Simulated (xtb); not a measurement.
Calculation of the molecule and its ions of C2H5Ge (charge −1)

The run: calculation of the molecule and its ions of C2H5Ge, charge −1. Method and program: GFN2-xTB, GBSA solvent thf (xtb 6.7.1).

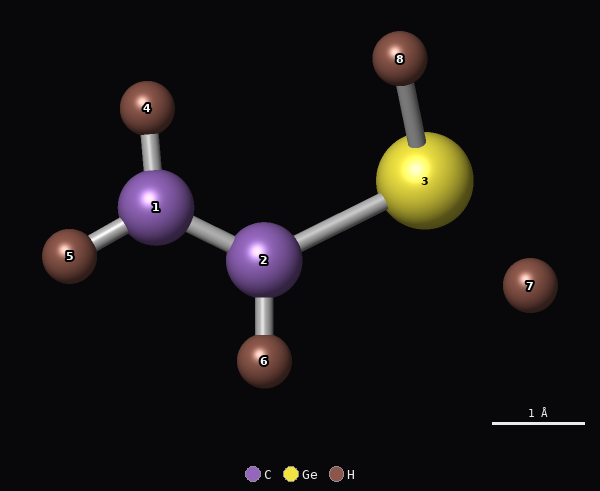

**Figure 1.** The structure as given in the input (ball-and-stick view, seen at a tilt; atoms are numbered from 1 in the order of the input). Sticks mark near contacts. Bond lengths as drawn: C–C 1.32 Å, C–Ge 2.02 Å, C–H 1.08 to 1.10 Å and Ge–H 1.68 Å.

### The input (coord)
```
$coord
     -1.687706842999      3.130206603518     -0.066943547965  c
     -1.385823094590      0.817918820165     -0.965848470927  c
      1.276045124558     -0.422006079247     -3.402442438758  ge
     -0.285813517445      4.581629650798     -0.415692504265  h
     -3.293463822877      3.753135923240      1.080592641214  h
     -2.902422795908     -0.526129988714     -0.537466455735  h
      2.303935193882     -4.073436942460     -0.483996655039  h
      3.576918962119      1.258413979815     -2.017688929155  h
$end
```

### File input.inp
```
$chrg -1
$spin 0
$scc
   maxiterations=500
$end
```

Machine: 1 thread of Intel Xeon (Sapphire Rapids), 128 GiB of memory available, shared host.

Launch command:
```bash
xtb coord --json --dipole --gfn 2 --vip --gbsa thf bar1M --input input.inp | tee xtb.out
```

### Output
```
* xtb version 6.7.1
   ID    Z sym.   atoms
    1    6 c      1, 2
    2   32 ge     3
    3    1 h      4-8

           -------------------------------------------------
          |                Calculation Setup                |
           -------------------------------------------------

          program call               : xtb coord --json --dipole --gfn 2 --vip --gbsa thf bar1M --input input.inp
          coordinate file            : coord
          omp threads                :                     1

molecular fragmentation (1/2 indicates fragments):
11111121
# atoms in fragment 1/2:     7     1
 fragment masses (1/2) :      100.68        1.01
CMA distance (Bohr)    :   5.137
constraining FC (au)   :  0.0500

           -------------------------------------------------
          |                 G F N 2 - x T B                 |
           -------------------------------------------------

      * Hamiltonian:
        H0-scaling (s, p, d)           1.850000    2.230000    2.230000
        zeta-weighting                 0.500000
      * Dispersion:
        s8                             2.700000
        a1                             0.520000
        a2                             5.000000
        s9                             5.000000
      * Repulsion:
        kExp                           1.500000    1.000000
        rExp                           1.000000
      * Coulomb:
        alpha                          2.000000
        third order                    shell-resolved
        anisotropic                    true
        a3                             3.000000
        a5                             4.000000
        cn-shift                       1.200000
        cn-exp                         4.000000
        max-rad                        5.000000

      * Solvation model:               GBSA
        Solvent                        thf
        Parameter file                 internal GFN2-xTB/GBSA
        Dielectric constant                7.6000E+00
        Reference state                gsolv [1 bar gas/1 M solution]
        Free energy shift                  6.4306E-03 Eh       4.0353E+00 kcal/mol
        Temperature                        2.9815E+02 K
        Density                            8.8300E-01 kg/L
        Solvent mass                       7.2106E+01 g/mol
        Interaction kernel             Still
        Born radius scaling (c1)           1.5128E+00
        Born radii integrator          GBOBC
        Born offset                        6.0704E-04 a0       1.1471E-03 AA
        H-bond correction              true
        Ion screening                  false
        Surface tension                    1.0000E-05 Eh       1.5569E+01 dyn/cm
        Grid points                               230 per atom

          ...................................................
          :                      SETUP                      :
          :.................................................:
          :  # basis functions                  23          :
          :  # atomic orbitals                  22          :
          :  # shells                           12          :
          :  # electrons                        18          :
          :  max. iterations                   500          :
          :  Hamiltonian                  GFN2-xTB          :
          :  restarted?                      false          :
          :  GBSA solvation                   true          :
          :  PC potential                    false          :
          :  electronic temp.          300.0000000     K    :
          :  accuracy                    1.0000000          :
          :  -> integral cutoff          0.2500000E+02      :
          :  -> integral neglect         0.1000000E-07      :
          :  -> SCF convergence          0.1000000E-05 Eh   :
          :  -> wf. convergence          0.1000000E-03 e    :
          :  Broyden damping             0.4000000          :
          :  net charge                         -1          :
          :  unpaired electrons                  0          :
          ...................................................

 iter      E             dE          RMSdq      gap      omega  full diag
   1     -9.0173170 -0.901732E+01  0.937E+00    2.32       0.0  T
   2     -9.1046050 -0.872880E-01  0.569E+00    3.20       1.0  T
   3     -9.1222472 -0.176422E-01  0.440E+00    3.08       1.0  T
   4     -9.1262978 -0.405062E-02  0.295E+00    3.16       1.0  T
   5     -9.1227495  0.354826E-02  0.167E+00    3.26       1.0  T
   6     -9.1262086 -0.345909E-02  0.110E+00    3.19       1.0  T
   7     -9.1272247 -0.101605E-02  0.186E-01    3.25       1.0  T
   8     -9.1272302 -0.553545E-05  0.113E-01    3.25       1.0  T
   9     -9.1272334 -0.323335E-05  0.668E-02    3.25       1.0  T
  10     -9.1272342 -0.722019E-06  0.219E-02    3.25       1.6  T
  11     -9.1272342 -0.637451E-07  0.561E-03    3.25       6.3  T
  12     -9.1272342 -0.215246E-08  0.739E-04    3.25      47.8  T
  13     -9.1272342  0.158114E-10  0.434E-04    3.25      81.5  T

   *** convergence criteria satisfied after 13 iterations ***

         #    Occupation            Energy/Eh            Energy/eV
      -------------------------------------------------------------
         1        2.0000           -0.5958507             -16.2139
       ...           ...                  ...                  ...
         3        2.0000           -0.5169095             -14.0658
         4        2.0000           -0.4716344             -12.8338
         5        2.0000           -0.4479945             -12.1906
         6        2.0000           -0.4313140             -11.7367
         7        2.0000           -0.4000180             -10.8850
         8        2.0000           -0.3821376             -10.3985
         9        2.0000           -0.3468670              -9.4387 (HOMO)
        10                         -0.2275087              -6.1908 (LUMO)
        11                         -0.1843039              -5.0152
        12                         -0.1335877              -3.6351
        13                         -0.0316613              -0.8615
        14                          0.0269510               0.7334
       ...                                ...                  ...
        22                          0.7308469              19.8874
      -------------------------------------------------------------
                  HL-Gap            0.1193584 Eh            3.2479 eV
             Fermi-level           -0.2871878 Eh           -7.8148 eV

 SCC (total)                   0 d,  0 h,  0 min,  0.005 sec
 SCC setup                      ...        0 min,  0.000 sec (  3.816%)
 Dispersion                     ...        0 min,  0.000 sec (  0.642%)
 classical contributions        ...        0 min,  0.000 sec (  0.218%)
 integral evaluation            ...        0 min,  0.000 sec (  9.613%)
 iterations                     ...        0 min,  0.003 sec ( 68.378%)
 molecular gradient             ...        0 min,  0.001 sec ( 15.912%)
 printout                       ...        0 min,  0.000 sec (  1.258%)

         :::::::::::::::::::::::::::::::::::::::::::::::::::::
         ::                     SUMMARY                     ::
         :::::::::::::::::::::::::::::::::::::::::::::::::::::
         :: total energy              -9.019682314155 Eh    ::
         :: total w/o Gsasa/hb        -8.962983469905 Eh    ::
         :: gradient norm              0.027702303795 Eh/a0 ::
         :: HOMO-LUMO gap              3.247906395376 eV    ::
         ::.................................................::
         :: SCC energy                -9.127232326346 Eh    ::
         :: -> isotropic ES            0.155738277768 Eh    ::
         :: -> anisotropic ES         -0.006706366402 Eh    ::
         :: -> anisotropic XC          0.005405727695 Eh    ::
         :: -> dispersion             -0.021412117156 Eh    ::
         :: -> Gsolv                  -0.178580878535 Eh    ::
         ::    -> Gelec               -0.121882034285 Eh    ::
         ::    -> Gsasa               -0.010403173073 Eh    ::
         ::    -> Ghb                 -0.052726282570 Eh    ::
         ::    -> Gshift               0.006430611393 Eh    ::
         :: repulsion energy           0.107550012192 Eh    ::
         :: add. restraining           0.000000000000 Eh    ::
         :: total charge              -1.000000000000 e     ::
         :::::::::::::::::::::::::::::::::::::::::::::::::::::

           -------------------------------------------------
          |        vertical delta SCC IP calculation        |
           -------------------------------------------------

 iter      E             dE          RMSdq      gap      omega  full diag
   1     -8.6810796 -0.868108E+01  0.475E+00    3.25       0.0  T
   2     -8.7176475 -0.365679E-01  0.397E+00    3.14       1.0  T
   3     -8.7350289 -0.173814E-01  0.329E+00    3.08       1.0  T
   4     -8.7378444 -0.281550E-02  0.181E+00    3.13       1.0  T
   5     -8.7384809 -0.636517E-03  0.101E+00    3.10       1.0  T
   6     -8.7405570 -0.207605E-02  0.637E-01    3.13       1.0  T
   7     -8.7405238  0.331721E-04  0.420E-01    3.12       1.0  T
   8     -8.7408543 -0.330494E-03  0.160E-01    3.13       1.0  T
   9     -8.7408698 -0.155279E-04  0.649E-02    3.13       1.0  T
  10     -8.7408717 -0.181882E-05  0.128E-02    3.13       2.8  T
  11     -8.7408717 -0.707596E-07  0.376E-03    3.13       9.4  T
  12     -8.7408717 -0.119421E-07  0.594E-04    3.13      59.5  T
  13     -8.7408717 -0.307558E-10  0.245E-04    3.13     144.4  T
     SCC iter.                  ...        0 min,  0.002 sec
     gradient                   ...        0 min,  0.001 sec
------------------------------------------------------------------------
empirical IP shift (eV):    4.8455
delta SCC IP (eV):    5.6680
------------------------------------------------------------------------
           -------------------------------------------------
          |                Property Printout                |
           -------------------------------------------------

    * Orbital Energies and Occupations

         #    Occupation            Energy/Eh            Energy/eV
      -------------------------------------------------------------
         1        2.0000           -0.7053111             -19.1925
         2        2.0000           -0.6606553             -17.9773
         3        2.0000           -0.5837754             -15.8853
         4        2.0000           -0.5404148             -14.7054
         5        2.0000           -0.4996713             -13.5967
         6        2.0000           -0.4795591             -13.0495
         7        2.0000           -0.4725103             -12.8577
         8        2.0000           -0.4460279             -12.1370
         9        1.0000           -0.4248996             -11.5621 (HOMO)
        10                         -0.3097025              -8.4274 (LUMO)
        11                         -0.2685894              -7.3087
        12                         -0.2204078              -5.9976
        13                         -0.1147745              -3.1232
        14                         -0.0776997              -2.1143
        15                         -0.0551382              -1.5004
        16                         -0.0132482              -0.3605
        17                          0.1205804               3.2812
        18                          0.1596228               4.3436
        19                          0.2879161               7.8346
        20                          0.4247207              11.5572
       ...                                ...                  ...
        22                          0.6434687              17.5097
      -------------------------------------------------------------
                  HL-Gap            0.1151971 Eh            3.1347 eV
             Fermi-level           -0.4013824 Eh          -10.9222 eV

     #   Z          covCN         q      C6AA      α(0)
     1   6 c        2.836    -0.081    30.017     8.978
     2   6 c        2.781    -0.052    29.274     8.862
     3  32 ge       1.717     0.440   244.719    32.704
     4   1 h        0.925     0.153     1.374     1.833
     5   1 h        0.924     0.196     1.121     1.656
     6   1 h        0.924     0.157     1.346     1.815
     7   1 h        0.000    -0.817  2814.879    97.012
     8   1 h        0.834     0.005     3.010     2.721

 Mol. C6AA /au·bohr⁶  :       7129.409615
 Mol. C8AA /au·bohr⁸  :     167491.638174
 Mol. α(0) /au        :        155.580475

Wiberg/Mayer (AO) data.
largest (>0.10) Wiberg bond orders for each atom

 ---------------------------------------------------------------------------
     #   Z sym  total        # sym  WBO       # sym  WBO       # sym  WBO
 ---------------------------------------------------------------------------
     1   6 c    3.959 --     2 c    1.988     4 h    0.909     5 h    0.874
                             3 ge   0.162
     2   6 c    3.908 --     1 c    1.988     6 h    0.889     3 ge   0.878
                             8 h    0.109
     3  32 ge   2.284 --     2 c    0.878     8 h    0.815     7 h    0.305
                             1 c    0.162
     4   1 h    0.976 --     1 c    0.909
     5   1 h    0.958 --     1 c    0.874
     6   1 h    0.975 --     2 c    0.889
     7   1 h    0.332 --     3 ge   0.305
     8   1 h    0.984 --     3 ge   0.815     2 c    0.109
 ---------------------------------------------------------------------------

Topologies differ in total number of bonds
Writing topology from bond orders to xtbtopo.mol

molecular dipole:
                 x           y           z       tot (Debye)
 q only:       -2.238       4.203      -0.993
   full:       -2.123       3.693      -1.420      11.413
molecular quadrupole (traceless):
                xx          xy          yy          xz          yz          zz
 q only:        1.126       8.342     -10.667      -2.320      -0.579       9.541
  q+dip:       -0.552       7.907     -11.134      -4.023       2.424      11.687
   full:       -1.025       7.655     -11.188      -3.040       0.889      12.212

           -------------------------------------------------
          | TOTAL ENERGY               -8.633319829006 Eh   |
          | GRADIENT NORM               0.052048890182 Eh/α |
          | HOMO-LUMO GAP               3.134672436732 eV   |
           -------------------------------------------------

------------------------------------------------------------------------
------------------------------------------------------------------------
 total:
 *  cpu-time:     0 d,  0 h,  0 min,  0.015 sec
 * ratio c/w:     1.000 speedup
 SCF:
 *  cpu-time:     0 d,  0 h,  0 min,  0.008 sec
 * ratio c/w:     1.000 speedup
```

### Standard error
```
normal termination of xtb
```

### Results in brief

- outcome: converged
- electrons treated: 18
- total energy: −9.019682 hartree
- dispersion energy: −0.021412 hartree
- solvation energy: −0.178581 hartree
- basis functions: 23
- peak memory: 0.07 GiB

### Notes

Settings chosen away from the usual ones: method = gfn2-xtb; task = vip; x = {"max_iter": 500}; geo = {"stretch": [6, 2, 1.5]}; partner = stretched; sm = GBSA; solvent = thf.
